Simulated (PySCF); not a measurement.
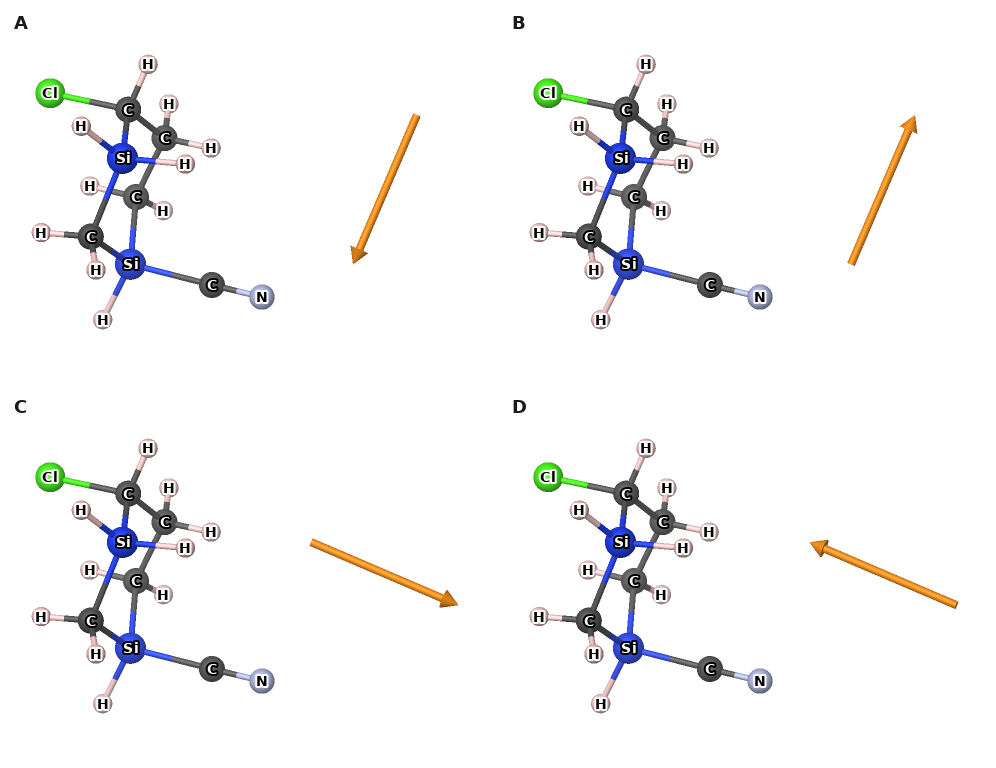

The same molecule four times, each with an arrow. The geometry was computed by an optimisation with GFN2-xTB. No frequency run is at hand to confirm it as a minimum. Properties computed with PBE0/pcSseg-1, gas phase (PySCF 2.14.0).

Question: Which arrow points along the dipole moment, from the negative to the positive end?

Answer: D. The dipole moment is 2.20 D.

The geometry is semi-empirical. Around Si such bond lengths and angles can be off by a tenth of an ångström or more and by several degrees, and values that hang on the shape move with them.

Timing: the PBE0/pcSseg-1 NMR shielding run behind this (19 atoms in its input) took 1.9 min of wall time on one thread of Arm Neoverse N1, with a peak memory of 0.99 GiB. The host was shared with other jobs.
